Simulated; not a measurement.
# TiB2SbC3: from a guess to a relaxed structure, part 2 of 4

Where does this trial cell of TiB2SbC3 go when cell and atoms are let free?

DFT PBE, scalar-relativistic, plane waves, PAW. Earlier steps stand in the parts before.

## (3) A loose first relaxation

The input, input.yaml:

```yaml
crystal:
  lattice:
    - [3.45589415, 0.0, 0.0]
    - [0.0, 3.45589415, 0.0]
    - [0.0, 0.0, 7.98318327]
  atoms:
    - { symbol: Ti, position: [0.5, 0.5, 0.5] }
    - { symbol: B, position: [0.5, 0.5, 0.25582592] }
    - { symbol: B, position: [0.5, 0.5, 0.74417408] }
    - { symbol: Sb, position: [0.0, 0.0, 0.0] }
    - { symbol: C, position: [0.0, 0.5, 0.5] }
    - { symbol: C, position: [0.5, 0.0, 0.5] }
    - { symbol: C, position: [0.0, 0.0, 0.5] }
basis:
  ecutwfc: 420
kpoints:
  mp_grid: { grid: [6, 6, 2] }
hamiltonian:
  xc: pbe
scf:
  occupations: { method: gaussian, width: 0.1 }
  lower_state_search: "off"
output:
  forces: true
  stress: true
  eigenvalues: true
relax:
  adjacent_minimum: "off"
  f_tol: 0.04
  max_steps: 70
  cell: { stress_tol: 0.4 }
```

Command:

```console
> dft run input.yaml --threads 1 --pin off --max-ram 2048MiB --backend cpu --events-out ev --progress --plain --runs-dir out
```

Output:

```text
Warning: RAYON_NUM_THREADS=1 ignored (pool sized by the plan → 1); use --threads N
Engine: dft, x86_64-unknown-linux-gnu
Pseudopotentials: kind: paw
Pseudopotential: Ti, paw, valence charge 12, recommended cutoff 420 eV (normal), Ti.paw
Pseudopotential: B, paw, valence charge 3, recommended cutoff 420 eV (normal), B.paw
Pseudopotential: Sb, paw, valence charge 15, recommended cutoff 420 eV (normal), Sb.paw
Pseudopotential: C, paw, valence charge 4, recommended cutoff 420 eV (normal), C.paw
Functional definition: PBE
  parameter kappa = 0.804
  parameter beta = 0.06672455060314922
  exchange = pbe_x(kappa = kappa, mu = beta*pi^2/3)
  correlation = pbe_c(beta = beta)
Crystal: 7 atoms, lattice volume = 95.345 Å³
Basis set: ecut = 420 eV, 1863 PW (Γ), exchange–correlation on 48×48×108 points (8 copies of the dense FFT grid, shifted against one another)
Bands: 30, of which v1, the nominal top of the filled ones, is band 23 counted from 1 (22 counted from 0)
Symmetry: 16 space group operations
Space group: P4/mmm (ITA 123), of the structure as read, at distance tolerance 4.6e-5 Å
k-points: 20 of 72
Non-local potential: Ti, projectors of the file, l = 0: 3, l = 1: 2, l = 2: 3, l = 3: 1
Non-local potential: B, projectors of the file, l = 0: 2, l = 1: 2, l = 2: 1
Non-local potential: Sb, projectors of the file, l = 0: 2, l = 1: 2, l = 2: 2, l = 3: 2
Non-local potential: C, projectors of the file, l = 0: 2, l = 1: 2, l = 2: 1
PAW form: soft (Blöchl's): semilocal exchange-correlation on the pseudo side does not see the compensation charge
PAW one-centre angular grid: Ti, 590 points (default); XC on 64 Gauss nodes
PAW one-centre angular grid: B, 110 points (default); XC on 64 Gauss nodes
PAW one-centre angular grid: Sb, 590 points (default); XC on 64 Gauss nodes
PAW one-centre angular grid: C, 110 points (default); XC on 64 Gauss nodes
Initial density: superposition of atomic densities (neutral atoms: chi_scale 0, normalization atom), corrected by the library's trained network
Initial wavefunctions: pseudopotential atomic-orbital guess
Functional: x = pbe(κ = 0.804, μ = 0.2195149727645171), c = pbe(β = 0.06672455060314922)
SCF iter   1: F=—  HF=-10026.949895 eV  |F-HF|=—  |Δ(HF+E_count)|=         —  Δρ=1.59e-2  dr2=4.44e-1  ethr=1.77e-3  ⟨swp⟩=5.5  Hψ=2474  notcnv=0
preconditioner: auto → Kerker (q_TF=auto, 2.407 Å⁻¹)  [metal: Δε(μ)=0.044 eV  Ē_g=7.669 eV  σ=0.100 eV  W_gap=0.24  n_scr=26 (ndim 8)  ℏωp=19.8 eV  f_vac=0.000  D(μ)=5.92/eV (n_scr^D=56)]
SCF iter   2: F=—  HF=-10026.907672 eV  |F-HF|=—  |Δ(HF+E_count)|=   4.22e-2  Δρ=8.83e-3  dr2=1.72e-1  ethr=9.87e-4  ⟨swp⟩=1.0  Hψ=760  notcnv=0  defer=1
SCF iter   3: F=—  HF=-10026.885032 eV  |F-HF|=—  |Δ(HF+E_count)|=   2.26e-2  Δρ=1.20e-3  dr2=1.21e-3  ethr=3.83e-4  ⟨swp⟩=2.0  Hψ=735  notcnv=0  defer=1
SCF iter   4: F=—  HF=-10026.884969 eV  |F-HF|=—  |Δ(HF+E_count)|=   6.33e-5  Δρ=4.00e-4  dr2=4.39e-4  ethr=2.69e-6  ⟨swp⟩=2.0  Hψ=841  notcnv=0  defer=12
SCF iter   5: F=—  HF=-10026.884947 eV  |F-HF|=—  |Δ(HF+E_count)|=   2.22e-5  Δρ=1.58e-4  dr2=3.83e-5  ethr=9.75e-7  ⟨swp⟩=2.0  Hψ=760  notcnv=0  defer=12
SCF iter   6: F=—  HF=-10026.884972 eV  |F-HF|=—  |Δ(HF+E_count)|=   2.57e-5  Δρ=4.79e-5  dr2=3.87e-6  ethr=8.52e-8  ⟨swp⟩=2.0  Hψ=824  notcnv=0  defer=30
SCF iter   7: F=—  HF=-10026.884974 eV  |F-HF|=—  |Δ(HF+E_count)|=   1.52e-6  Δρ=1.32e-5  dr2=2.46e-7  ethr=8.61e-9  ⟨swp⟩=2.0  Hψ=784  notcnv=0  defer=30
SCF iter   8: F=-10026.884974 eV  HF=-10026.884974 eV  |F-HF|=2.52e-9  |Δ(HF+E_count)|=   1.67e-7  Δρ=3.81e-6  dr2=2.25e-8  ethr=2.22e-10  ⟨swp⟩=8.7  Hψ=2488  notcnv=0
SCF 1 converged in 8 iterations: F = -10026.884974 eV  dr2 = 2.25e-8
relax step   1: F+E_penalty+E_count = -10026.88497409 eV  Δ(F+E_penalty+E_count) = +0.000e0 eV  max|allowed force component| = 4.079e0 eV/Å  Δτ_max = 0.0000 Å  P = +28.903 GPa  Ω = 95.345 Å³  (8 SCF iters, dr2 threshold 1.00e-7 eV, accepted)
Crystal: 7 atoms, lattice volume = 97.951 Å³
Basis set: ecut = 420 eV, 1917 PW (Γ), exchange–correlation on 48×48×108 points (8 copies of the dense FFT grid, shifted against one another)
Initial density: handed on by an earlier stage of this run
Initial wavefunctions: those handed on with the density
iter 1 solved again at ethr=2.21e-3 eV; its pass at ethr=3.10e-3 eV (dr2=9.94e-1 eV) is discarded
SCF iter   1: F=—  HF=-10029.426124 eV  |F-HF|=—  |Δ(HF+E_count)|=         —  Δρ=2.40e-2  dr2=1.00e0  ethr=2.21e-3  ⟨swp⟩=1.0  Hψ=3596  notcnv=0
preconditioner: auto → Kerker (q_TF=auto, 2.397 Å⁻¹)  [metal: Δε(μ)=0.028 eV  Ē_g=7.347 eV  σ=0.100 eV  W_gap=0.16  n_scr=16 (ndim 8)  ℏωp=19.5 eV  f_vac=0.000  D(μ)=4.43/eV (n_scr^D=38)]
SCF iter   2: F=—  HF=-10029.311290 eV  |F-HF|=—  |Δ(HF+E_count)|=   1.15e-1  Δρ=1.01e-2  dr2=2.05e-1  ethr=2.21e-3  ⟨swp⟩=2.1  Hψ=811  notcnv=0  defer=1
SCF iter   3: F=—  HF=-10029.285581 eV  |F-HF|=—  |Δ(HF+E_count)|=   2.57e-2  Δρ=2.35e-3  dr2=3.46e-3  ethr=4.55e-4  ⟨swp⟩=2.1  Hψ=822  notcnv=0  defer=5
SCF iter   4: F=—  HF=-10029.285975 eV  |F-HF|=—  |Δ(HF+E_count)|=   3.93e-4  Δρ=6.17e-4  dr2=5.97e-4  ethr=7.68e-6  ⟨swp⟩=2.1  Hψ=839  notcnv=0  defer=6
SCF iter   5: F=—  HF=-10029.285990 eV  |F-HF|=—  |Δ(HF+E_count)|=   1.49e-5  Δρ=1.85e-4  dr2=4.62e-5  ethr=1.33e-6  ⟨swp⟩=1.9  Hψ=624  notcnv=0  defer=8
SCF iter   6: F=—  HF=-10029.286010 eV  |F-HF|=—  |Δ(HF+E_count)|=   2.03e-5  Δρ=5.71e-5  dr2=4.82e-6  ethr=1.03e-7  ⟨swp⟩=2.0  Hψ=825  notcnv=0  defer=8
SCF iter   7: F=—  HF=-10029.286011 eV  |F-HF|=—  |Δ(HF+E_count)|=   9.80e-7  Δρ=2.16e-5  dr2=1.33e-6  ethr=1.56e-9  ⟨swp⟩=8.4  Hψ=2868  notcnv=0
SCF iter   8: F=-10029.286011 eV  HF=-10029.286011 eV  |F-HF|=9.49e-8  |Δ(HF+E_count)|=   1.34e-8  Δρ=7.47e-6  dr2=1.45e-7  ethr=1.56e-9  ⟨swp⟩=4.2  Hψ=1828  notcnv=0
SCF 2 converged in 8 iterations: F = -10029.286011 eV  dr2 = 1.45e-7
relax step   2: F+E_penalty+E_count = -10029.28601068 eV  Δ(F+E_penalty+E_count) = -2.401e0 eV  max|allowed force component| = 2.996e0 eV/Å  Δτ_max = 0.1941 Å  P = +17.799 GPa  Ω = 97.951 Å³  energy of the carried Pulay correction = -3.367e-3 eV  (8 SCF iters, dr2 threshold 7.00e-7 eV, accepted)
Crystal: 7 atoms, lattice volume = 103.742 Å³
Basis set: ecut = 420 eV, 2049 PW (Γ), exchange–correlation on 48×48×108 points (8 copies of the dense FFT grid, shifted against one another)
SCF iter   1: F=—  HF=-10031.143191 eV  |F-HF|=—  |Δ(HF+E_count)|=         —  Δρ=2.54e-2  dr2=1.76e0  ethr=3.10e-3  ⟨swp⟩=8.5  Hψ=2903  notcnv=0
preconditioner: auto → Kerker (q_TF=auto, 2.374 Å⁻¹)  [metal: Δε(μ)=0.036 eV  Ē_g=6.995 eV  σ=0.100 eV  W_gap=0.20  n_scr=16 (ndim 8)  ℏωp=18.9 eV  f_vac=0.000  D(μ)=2.80/eV (n_scr^D=16)]
SCF iter   2: F=—  HF=-10030.978221 eV  |F-HF|=—  |Δ(HF+E_count)|=   1.65e-1  Δρ=1.21e-2  dr2=5.01e-1  ethr=3.10e-3  ⟨swp⟩=2.1  Hψ=861  notcnv=0  defer=21
SCF iter   3: F=—  HF=-10030.927845 eV  |F-HF|=—  |Δ(HF+E_count)|=   5.04e-2  Δρ=3.90e-3  dr2=1.27e-2  ethr=1.11e-3  ⟨swp⟩=2.1  Hψ=734  notcnv=0  defer=24
SCF iter   4: F=—  HF=-10030.927560 eV  |F-HF|=—  |Δ(HF+E_count)|=   2.86e-4  Δρ=1.02e-3  dr2=1.60e-3  ethr=2.82e-5  ⟨swp⟩=2.0  Hψ=790  notcnv=0  defer=25
SCF iter   5: F=—  HF=-10030.927669 eV  |F-HF|=—  |Δ(HF+E_count)|=   1.09e-4  Δρ=2.82e-4  dr2=1.35e-4  ethr=3.55e-6  ⟨swp⟩=2.0  Hψ=693  notcnv=0  defer=25
SCF iter   6: F=—  HF=-10030.927603 eV  |F-HF|=—  |Δ(HF+E_count)|=   6.62e-5  Δρ=1.07e-4  dr2=2.53e-5  ethr=3.01e-7  ⟨swp⟩=2.0  Hψ=786  notcnv=0  defer=29
SCF iter   7: F=—  HF=-10030.927608 eV  |F-HF|=—  |Δ(HF+E_count)|=   5.24e-6  Δρ=2.74e-5  dr2=1.35e-6  ethr=5.63e-8  ⟨swp⟩=2.1  Hψ=728  notcnv=0  defer=29
SCF iter   8: F=-10030.927608 eV  HF=-10030.927608 eV  |F-HF|=1.27e-7  |Δ(HF+E_count)|=   2.30e-7  Δρ=8.50e-6  dr2=1.97e-7  ethr=1.56e-9  ⟨swp⟩=9.1  Hψ=2899  notcnv=0
SCF 3 converged in 8 iterations: F = -10030.927608 eV  dr2 = 1.97e-7
relax step   3: F+E_penalty+E_count = -10030.92760816 eV  Δ(F+E_penalty+E_count) = -1.642e0 eV  max|allowed force component| = 2.166e0 eV/Å  Δτ_max = 0.1951 Å  P = +5.326 GPa  Ω = 103.742 Å³  energy of the carried Pulay correction = -1.053e-2 eV  (8 SCF iters, dr2 threshold 7.00e-7 eV, accepted)
[... from here on, the SCF cycles and remarks between the steps are left out ...]
relax step   4: F+E_penalty+E_count = -10031.96091246 eV  Δ(F+E_penalty+E_count) = -1.033e0 eV  max|allowed force component| = 1.916e0 eV/Å  Δτ_max = 0.1982 Å  P = -0.621 GPa  Ω = 103.447 Å³  energy of the carried Pulay correction = -1.018e-2 eV  (7 SCF iters, dr2 threshold 7.00e-7 eV, accepted)
relax step   5: F+E_penalty+E_count = -10033.08617465 eV  Δ(F+E_penalty+E_count) = -1.125e0 eV  max|allowed force component| = 2.544e0 eV/Å  Δτ_max = 0.1929 Å  P = -2.446 GPa  Ω = 99.855 Å³  energy of the carried Pulay correction = -5.770e-3 eV  (7 SCF iters, dr2 threshold 7.00e-7 eV, accepted)
relax step   6: F+E_penalty+E_count = -10034.31089418 eV  Δ(F+E_penalty+E_count) = -1.225e0 eV  max|allowed force component| = 1.671e0 eV/Å  Δτ_max = 0.1958 Å  P = -1.873 GPa  Ω = 95.569 Å³  energy of the carried Pulay correction = -2.932e-4 eV  (7 SCF iters, dr2 threshold 7.00e-7 eV, accepted)
relax step   7: F+E_penalty+E_count = -10034.28361305 eV  Δ(F+E_penalty+E_count) = +2.728e-2 eV  max|allowed force component| = 5.572e0 eV/Å  Δτ_max = 0.1417 Å  P = +5.042 GPa  Ω = 91.352 Å³  energy of the carried Pulay correction = +5.340e-3 eV  (8 SCF iters, dr2 threshold 7.00e-7 eV, rejected (line search))
relax step   8: F+E_penalty+E_count = -10034.57147969 eV  Δ(F+E_penalty+E_count) = -2.606e-1 eV  max|allowed force component| = 8.676e-1 eV/Å  Δτ_max = 0.0232 Å  P = -0.652 GPa  Ω = 93.852 Å³  energy of the carried Pulay correction = +1.970e-3 eV  (9 SCF iters, accepted)
relax step   9: F+E_penalty+E_count = -10034.71349606 eV  Δ(F+E_penalty+E_count) = -1.420e-1 eV  max|allowed force component| = 4.430e-1 eV/Å  Δτ_max = 0.0045 Å  P = -0.384 GPa  Ω = 92.866 Å³  energy of the carried Pulay correction = +3.289e-3 eV  (6 SCF iters, dr2 threshold 7.00e-7 eV, accepted)
relax step  10: F+E_penalty+E_count = -10034.74140992 eV  Δ(F+E_penalty+E_count) = -2.791e-2 eV  max|allowed force component| = 6.224e-2 eV/Å  Δτ_max = 0.0032 Å  P = -0.152 GPa  Ω = 92.563 Å³  energy of the carried Pulay correction = +3.697e-3 eV  (6 SCF iters, dr2 threshold 7.00e-7 eV, accepted)
relax step  11: F+E_penalty+E_count = -10034.74318354 eV  Δ(F+E_penalty+E_count) = -1.774e-3 eV  max|allowed force component| = 1.808e-2 eV/Å  Δτ_max = 0.0012 Å  P = +0.004 GPa  Ω = 92.370 Å³  energy of the carried Pulay correction = +3.956e-3 eV  (6 SCF iters, dr2 threshold 7.00e-7 eV, accepted)
relax step  12: F+E_penalty+E_count = -10034.82242055 eV  Δ(F+E_penalty+E_count) = -7.924e-2 eV  max|allowed force component| = 2.356e-2 eV/Å  Δτ_max = 0.0000 Å  P = +0.987 GPa  Ω = 92.370 Å³  stress off target by 1.57e0 GPa  SCF on the basis re-selected at this cell (its energy is not comparable with the rows above)  (6 SCF iters)
relax step  13: F+E_penalty+E_count = -10034.82722443 eV  Δ(F+E_penalty+E_count) = -4.804e-3 eV  max|allowed force component| = 3.037e-3 eV/Å  Δτ_max = 0.0005 Å  P = -0.007 GPa  Ω = 93.238 Å³  energy of the carried Pulay correction = -1.005e-3 eV  (6 SCF iters, dr2 threshold 7.00e-7 eV, accepted)
iter 1 solved again at ethr=6.74e-9 eV; its pass at ethr=3.10e-3 eV (dr2=3.03e-6 eV) is discarded
SCF iter   1: F=—  HF=-10034.828474 eV  |F-HF|=—  |Δ(HF+E_count)|=         —  Δρ=7.44e-5  dr2=4.51e-7  ethr=6.74e-9  ⟨swp⟩=3.4  Hψ=4308  notcnv=0
preconditioner: auto → Kerker (q_TF=auto, 2.416 Å⁻¹)  [metal: Δε(μ)=0.028 eV  Ē_g=7.180 eV  σ=0.100 eV  W_gap=0.15  n_scr=20 (ndim 8)  ℏωp=20.0 eV  f_vac=0.000  D(μ)=7.04/eV (n_scr^D=74)]
SCF iter   2: F=—  HF=-10034.828417 eV  |F-HF|=—  |Δ(HF+E_count)|=   5.68e-5  Δρ=3.77e-5  dr2=7.86e-8  ethr=1.00e-9  ⟨swp⟩=2.0  Hψ=1035  notcnv=0
SCF iter   3: F=—  HF=-10034.828424 eV  |F-HF|=—  |Δ(HF+E_count)|=   7.44e-6  Δρ=4.67e-6  dr2=4.91e-9  ethr=1.75e-10  ⟨swp⟩=2.0  Hψ=859  notcnv=0
iter 4 did not close the SCF: its close was put off for the readings that it lacked (scf_convergence_deferred on its scf_iter line)
SCF iter   4: F=-10034.828424 eV  HF=-10034.828424 eV  |F-HF|=6.84e-10  |Δ(HF+E_count)|=   7.95e-8  Δρ=8.50e-7  dr2=6.06e-10  ethr=1.09e-11  ⟨swp⟩=2.5  Hψ=882  notcnv=0
iter 5 did not close the SCF: its close was put off for the readings that it lacked (scf_convergence_deferred on its scf_iter line)
SCF iter   5: F=-10034.828424 eV  HF=-10034.828424 eV  |F-HF|=9.09e-12  |Δ(HF+E_count)|=  9.00e-10  Δρ=1.69e-7  dr2=3.56e-11  ethr=1.35e-12  ⟨swp⟩=1.9  Hψ=847  notcnv=0
SCF iter   6: F=-10034.828424 eV  HF=-10034.828424 eV  |F-HF|=0.00e0  |Δ(HF+E_count)|=  1.64e-11  Δρ=4.32e-8  dr2=1.17e-12  ethr=1.00e-12  ⟨swp⟩=2.5  Hψ=1465  notcnv=0
SCF 14 converged in 6 iterations: F = -10034.828424 eV  dr2 = 1.17e-12
relax step  14: F+E_penalty+E_count = -10034.82842447 eV  Δ(F+E_penalty+E_count) = -1.200e-3 eV  max|allowed force component| = 2.998e-3 eV/Å  Δτ_max = 0.0000 Å  P = +0.005 GPa  Ω = 93.238 Å³  stress off target by 1.52e-1 GPa  SCF on the basis re-selected at this cell (its energy is not comparable with the rows above)  (6 SCF iters)
basis re-selected at this cell: Δ(F+E_penalty+E_count) = -1.200e-3 eV, ΔP = +0.012 GPa vs the last step (what re-selecting the basis moved, of the pressure what is left beyond the Pulay correction that the steps carried, after the strain that the cell walked since its last selection, with what the two solves' SCF thresholds leave and, on support functions, any second-order correction that the steps lacked; it is no measure of the basis error at this ecutwfc). This SCF's stress stands 1.52e-1 GPa from its target on what of the cell is left free (relax.cell.stress_tol is 4.00e-1 GPa) and its largest allowed force component is 3.00e-3 eV/Å (relax.f_tol is 4.00e-2 eV/Å): within both
SCF converged after 6 iterations
Free energy (F): -10034.828424 eV
Harris-Foulkes:  -10034.828424 eV  (|F-HF|=0.00e0)
Internal energy: -10034.793226 eV  (E = F + TS)
E sigma→0 (E₀):  -10034.810825 eV
Entropy (-TS):   -0.035198 eV (-5.028 meV/atom)
Fermi energy:    8.513568 eV
--- Per-component energies (eV) ---
  E_band       = -350.636918
  E_kinetic    = 808.159416
  E_local      = -3021.557422  (includes V_loc(G=0)·N_el)
  E_nonlocal   = 478.064704
  E_hartree    = 1263.811316
  E_xc         = -434.713177
  E_vxc        = -460.247134  (∫ρ·V_xc dr)
  E_paw        = -6072.112985  (= ΣΔE_a)
  E_vpaw       = -682.679242  (= ΣTr[D̂ρ^β])
  E_aug_tail   = 0.000128  (compensation charges beyond the density's cutoff)
  E_ewald      = -3056.445206
  E_smearing   = -0.035198  (= −TS)
  E_closure    = -0.000000  (closes the sum)
  Σ components = -10034.828424   (vs F -10034.828424, Δ=0.00e0)
--- Forces (eV/Å), atoms counted from 1 ---
  atom   1  Ti     0.00000000     0.00000000     0.00000000
  atom   2  B     -0.00000000    -0.00000000     0.00299809
  atom   3  B      0.00000000     0.00000000    -0.00299809
  atom   4  Sb    -0.00000000    -0.00000000     0.00000000
  atom   5  C      0.00000000    -0.00000000     0.00000000
  atom   6  C      0.00000000     0.00000000     0.00000000
  atom   7  C      0.00000000    -0.00000000     0.00000000
  max |Σ_I F_I| component: 1.60e-29 eV/Å
--- Stress (GPa, compression-positive) ---
        0.083176      -0.000000       0.000000
       -0.000000       0.083176      -0.000000
        0.000000      -0.000000      -0.152218
  P = ⅓ Tr σ = 0.0047 GPa (0.047 kbar)
--- Band table (eV; the first three rows and the last of 20) ---
  k-point 0: bands = ["-47.3214", "-23.8085", "-23.8085", "-23.5468", "-20.8361", "-20.8169", "-20.8039", "-20.8039", "-20.7985", "-5.3655", "-2.3058", "-0.5123", "2.6485", "3.1744", "3.1744", "3.3391", "4.5896", "6.5538", "6.5538", "6.6176", "7.8111", "9.0470", "9.4622", "9.4622", "9.6271", "9.6271", "9.9775", "10.2467", "12.9089", "13.3161"]
  k-point 1: bands = ["-47.3214", "-23.8085", "-23.8085", "-23.5469", "-20.8361", "-20.8169", "-20.8039", "-20.8039", "-20.7985", "-5.2544", "-2.6816", "-0.5100", "3.2267", "3.2267", "3.3857", "3.8735", "4.5716", "5.1161", "6.2154", "6.2154", "8.9083", "9.2101", "9.4493", "9.4493", "9.5558", "9.9798", "10.5662", "10.5662", "12.2915", "13.1980"]
  k-point 2: bands = ["-47.3214", "-23.8147", "-23.8075", "-23.5460", "-20.8339", "-20.8179", "-20.8046", "-20.8038", "-20.7976", "-5.1414", "-2.0744", "-0.7928", "2.0954", "2.8388", "2.9979", "3.1263", "5.6867", "6.5781", "6.7548", "7.1602", "7.3235", "8.4820", "8.6550", "9.0758", "9.5134", "9.9589", "10.7034", "10.7814", "12.6025", "12.7040"]
  k-point 19: bands = ["-47.3210", "-23.8280", "-23.8280", "-23.5404", "-20.8254", "-20.8184", "-20.8066", "-20.8066", "-20.7913", "-2.9687", "-1.2706", "-1.2706", "0.2503", "0.6840", "3.5748", "3.5748", "4.0016", "5.3742", "5.6455", "7.3987", "7.3987", "7.9162", "8.5398", "9.0263", "10.0164", "10.3308", "11.0318", "11.0318", "11.7250", "11.7250"]
--- Relaxed structure (12 steps of the walk, 11 accepted, 2 SCFs on fresh bases) ---
  F+E_penalty+E_count = -10034.82842447 eV   max|allowed force component| = 2.998e-3 eV/Å   (the final SCF, on the basis selected at the relaxed cell)
  cell:  # Å, volume = 93.2378 Å³
    - [3.9390763865874843, 2.367492590530649e-34, 1.5252328029828406e-34]
    - [9.105740732810189e-35, 3.9390763865874843, -1.8922867460371174e-33]
    - [3.0447192996047476e-33, -4.371219498434653e-33, 6.0090125825555605]
  atoms:
    - { symbol: Ti, position: [0.5, 0.5, 0.49999999999999994] }
    - { symbol: B, position: [0.5, 0.5, 0.1310050352996239] }
    - { symbol: B, position: [0.5, 0.5, 0.8689949647003761] }
    - { symbol: Sb, position: [2.0497213041324977e-33, 1.8845804101416373e-34, -6.208491801923974e-20] }
    - { symbol: C, position: [3.617258378691769e-33, 0.5, 0.49999999999999994] }
    - { symbol: C, position: [0.5, -1.05533393099268e-34, 0.49999999999999994] }
    - { symbol: C, position: [2.9356684636905413e-33, 3.553024948163071e-35, 0.49999999999999994] }
```

Run time: 46 s. Hardware: 1 thread of Intel Xeon Platinum 8375C at 2.90GHz (Ice Lake), shared host; peak memory 0.46 GiB.

Relaxation path:

| step | E - E(step 1) (eV/cell) | largest force component (eV/Å) | pressure (GPa) | volume (Å³) |
| --- | --- | --- | --- | --- |
| 1 | 0.0000 | 4.0791 | 28.90 | 95.34 |
| 2 | -2.4010 | 2.9965 | 17.80 | 97.95 |
| 3 | -4.0426 | 2.1655 | 5.33 | 103.74 |
| 4 | -5.0759 | 1.9158 | -0.62 | 103.45 |
| 5 | -6.2012 | 2.5442 | -2.45 | 99.86 |
| 6 | -7.4259 | 1.6710 | -1.87 | 95.57 |
| 7 | -7.3986 | 5.5720 | 5.04 | 91.35 |
| 8 | -7.6865 | 0.8676 | -0.65 | 93.85 |
| 9 | -7.8285 | 0.4430 | -0.38 | 92.87 |
| 10 | -7.8564 | 0.0622 | -0.15 | 92.56 |
| 11 | -7.8582 | 0.0181 | 0.00 | 92.37 |
| 12 | -7.9374 | 0.0236 | 0.99 | 92.37 |
| 13 | -7.9423 | 0.0030 | -0.01 | 93.24 |
| 14 | -7.9434 | 0.0030 | 0.00 | 93.24 |

Step 1 is the start. Steps 12, 14 each repeat the geometry before them on a plane-wave basis chosen anew, so the energy can jump there without any move. Step 7 was tried and not accepted.

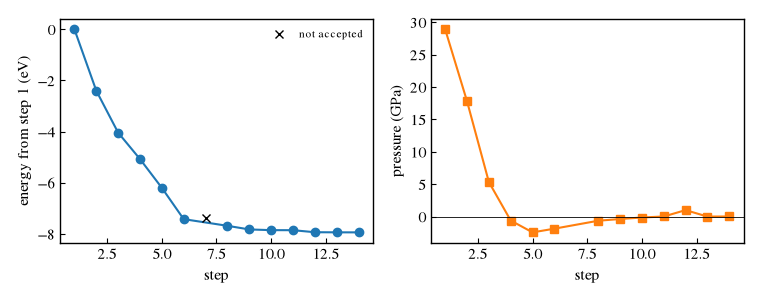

Energy and pressure along the relaxation.

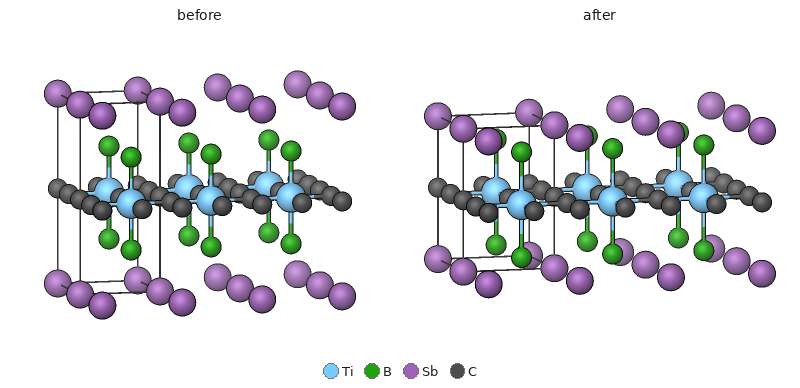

Before and after, at one scale.

|  | before | after | change |
| --- | --- | --- | --- |
| a (Å) | 3.456 | 3.939 | +14.0 % |
| b (Å) | 3.456 | 3.939 | +14.0 % |
| c (Å) | 7.983 | 6.009 | -24.7 % |
| volume (Å³/atom) | 13.62 | 13.32 | -2.2 % |
| shortest distance (Å) | 1.728 | 1.574 | -8.9 % |
| space group (0.01 Å) | P4/mmm | P4/mmm | same |

Forces and stress were held to the start's 16 operations: a distortion of lower symmetry was not tested.

(Part 2 of 4 ends here.)
